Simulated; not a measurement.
**CH7NOSi: density, localisation and related maps**

The calculation's input:

```
crystal:
  periodic: [false, false, false]
  atoms:
    - { symbol: Si, position_ang: [0.0, 0.0, 0.0] }
    - { symbol: "N", position_ang: [0.0, 0.0, 1.82] }
    - { symbol: H, position_ang: [-0.877, -0.2713, 2.35] }
    - { symbol: H, position_ang: [0.877, 0.2713, 2.35] }
    - { symbol: O, position_ang: [1.5842, 0.0, -0.5594] }
    - { symbol: C, position_ang: [2.3503, -1.1632, -0.836] }
    - { symbol: H, position_ang: [1.7187, -1.9052, -1.3675] }
    - { symbol: H, position_ang: [3.2179, -0.8926, -1.4733] }
    - { symbol: H, position_ang: [2.7141, -1.6023, 0.1163] }
    - { symbol: H, position_ang: [-0.6877, 1.1914, -0.4862] }
    - { symbol: H, position_ang: [-0.6877, -1.1914, -0.4862] }
basis:
  gaussian: { orbitals: "6-31G*" }
hamiltonian:
  xc: b3lyp
  dispersion: d4
relax:
  f_tol: 0.02
  max_steps: 40
output:
  orbitals: {}
```

Command:

```sh
dft run input.yaml --threads 1 --pin off --max-ram 2048MiB --backend cpu --events-out ev --progress --plain --runs-dir out
```

The fields are those of the run's last geometry, not of the input's.

Method: RKS B3LYP-D4/6-31G*.

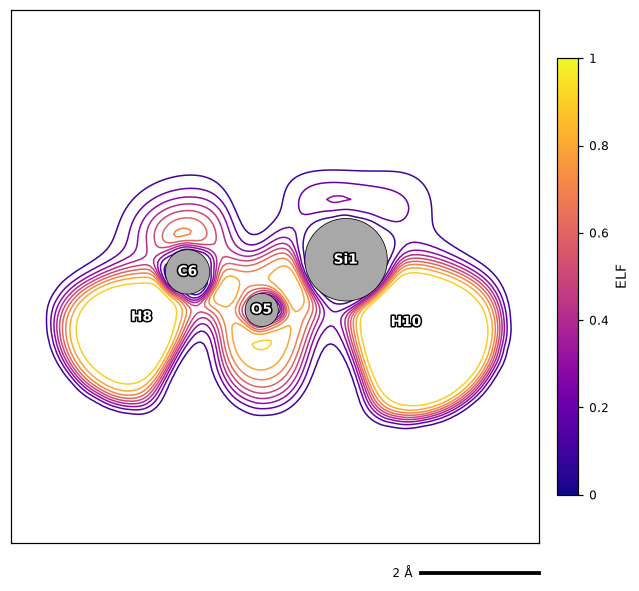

Figure 1. ELF on the plane of atoms O5, Si1 and H10. Grey discs cover the atomic cores.

**Read the bonding off the picture.**

- The section cuts through Si, O, C and H sites.
- C–O (1.42 Å): the ELF peaks at about 0.90 between the atoms, as expected for a shared but strongly polarised pair.
- Si–O (1.67 Å): the ELF peaks at about 0.90 between the atoms: a shared but strongly polarised pair.
- C–H (1.09 Å): the ELF climbs to about 1 towards the hydrogen, as it does in any bond to H; an ordinary covalent bond to hydrogen.
- Si–H (1.48 Å): the ELF climbs to about 1 towards the hydrogen.
- The ELF also peaks beside O5, away from the bonds: lone-pair regions.

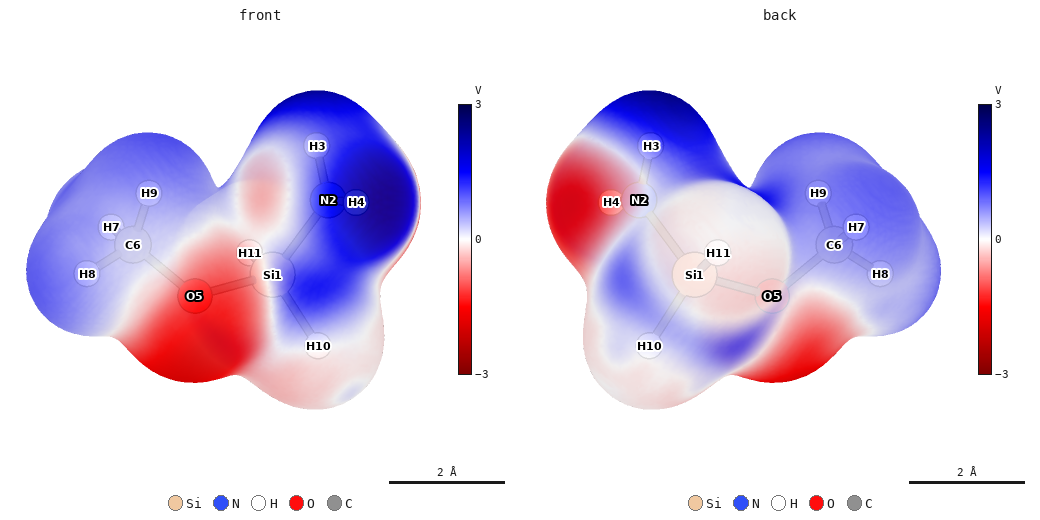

Figure 2. The molecular electrostatic potential painted on the density surface at 0.004 e/bohr³, seen from the front and from behind; the colour scale runs from red (negative) to blue (positive).

**Where is the surface potential most negative and most positive?**

The most negative region (about −1.8 V, or −42 kcal/mol for a unit charge) lies over O5, the most positive (about +2.3 V, or +53 kcal/mol for a unit charge) over H3 and H4. O5 is a likely acceptor of a hydrogen bond.

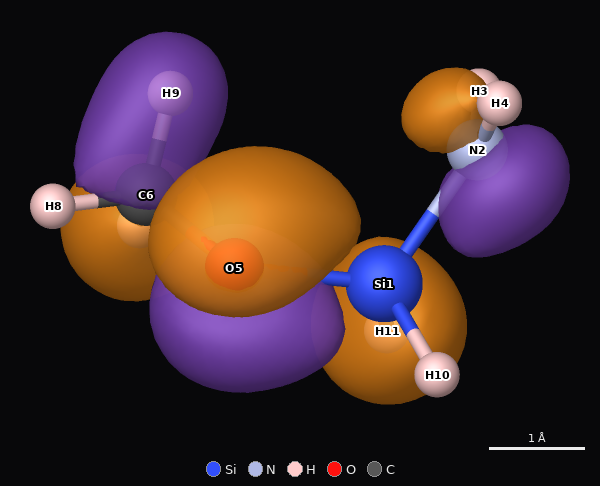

Figure 3. The HOMO−1 at ±0.1 Å⁻³ᐟ² (orange and purple are the two phases), seen across its widest extent.

**Where does this orbital lie, and at what energy?**

It lies mainly on O5 (about 55 %), C6 (about 10 %), H11 (about 5 %), N2 (about 5 %) and H7 (about 5 %). Its energy is −7.63 eV.

Time and hardware: the B3LYP-D4/6-31G* relaxation behind this (11 atoms in its input) took 74 s of wall time on one thread of Arm Neoverse V1, with a peak memory of 0.15 GiB. The host was shared, so the time is rough. The program was a development build.
